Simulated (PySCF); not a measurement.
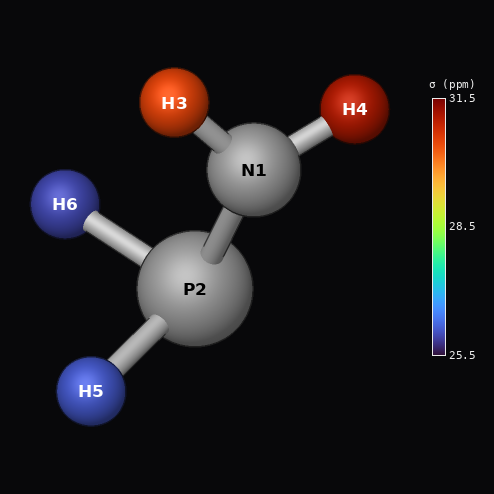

Atoms are coloured by their isotropic NMR shieldings (H only, the others grey). Computed geometry: PBE0-D3(BJ)/def2-SVP optimisation. No frequency run is at hand to confirm it as a minimum. Properties computed with GIAO PBE0/pcSseg-1 NMR shielding, non-relativistic, IEF-PCM chloroform (PySCF 2.14.0).

Give the isotropic NMR shieldings of the H atoms atom by atom.

```json
{"atom": "H3", "σ (ppm)": "30.53"}
{"atom": "H4", "σ (ppm)": "31.06"}
{"atom": "H5", "σ (ppm)": "26.09"}
{"atom": "H6", "σ (ppm)": "25.95"}
```

Timing: the PBE0/pcSseg-1 NMR shielding run behind this (6 atoms in its input) needed 5.7 s of wall time on one thread (processor not recorded).
